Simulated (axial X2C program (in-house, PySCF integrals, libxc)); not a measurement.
## OsS⁻: relativistic diatomic calculation

- system: OsS⁻, single determinant with Ω = 7/2.
- method: r2SCAN0, two-component X2C with atomic mean-field Coulomb and Gaunt terms, Os dyall-acv3z, S dyall-av3z (cores contracted) (axial X2C program (in-house, PySCF integrals, libxc))

### Outcome

- outcome: not converged in a step after the SCF shown
- hardware: 1 thread of Arm Neoverse V2, 24 GiB of memory available, shared host
- wall time: 12 s
- peak memory: 0.99 GiB

### What went wrong

The SCF whose log is shown converged, but a later step did not. The run therefore gave no full result.

### Input file
```
{"zs": [76, 16], "q": -1, "bas": ["dyall-acv3z", "dyall-av3z"], "levels": ["PBE0", "HF", "r2SCAN0"], "cc": true, "r0": 2.1, "thr": -2.0, "nmax": 90, "npts": 10, "nst": 2, "ntry": 6}
```

The line is the task of a batch: nuclear charges, charge, bases, the levels to run, a first guess of the distance and further settings. This report covers r2SCAN0 with spin-orbit coupling. The log is that of the reference distance 2.103 Å.

Launched within a batch (the task file carries these settings):
```bash
python <driver script> task.json out
```

### Output
```
two-component X2C + atomic mean field  r2SCAN0
basis functions 249  fitting functions 1243  grid points 5079
iter        total energy     max residual
   1     -17654.756497029     4.15e-01
   2     -17654.761207108     4.17e-03
   3     -17654.761491321     2.52e-02
   4     -17654.761601097     1.11e-02
   5     -17654.761683364     1.10e-02
   6     -17654.761715534     4.64e-03
   7     -17654.761730030     2.40e-03
   8     -17654.761735273     2.54e-03
   9     -17654.761736497     1.70e-04
  10     -17654.761736732     4.07e-04
  11     -17654.761736774     7.63e-05
  12     -17654.761736780     3.17e-05
  13     -17654.761736780     1.16e-05
converged
one-electron -24832.36910656  Coulomb 7257.68644303  exact exchange -91.13934706  xc functional -279.46204707  nuclear repulsion 305.98168734  atomic mean-field constant -15.45936646
```

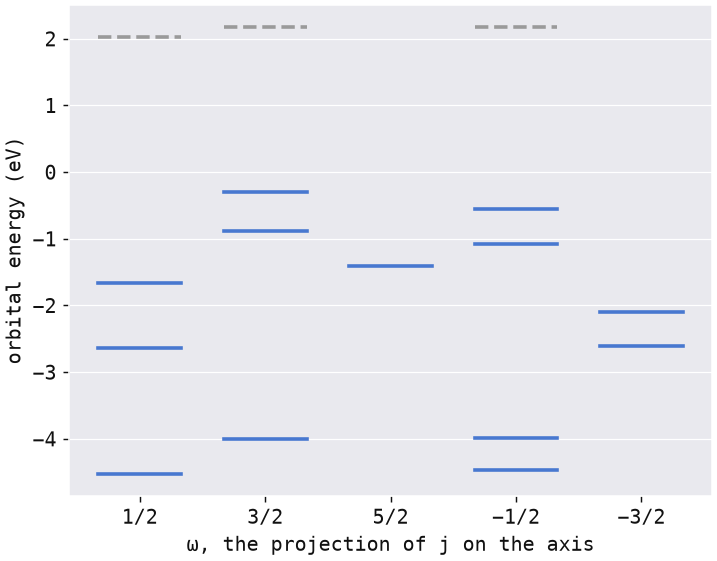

*Orbital energies near the frontier at 2.10 Å, filled (solid) and empty (dashed).*

The highest filled spinor (3/2; 83 % Os d, 9 % S p) lies at −0.30 eV, the lowest empty one (1/2; 81 % Os p, 9 % Os s) at 2.03 eV.
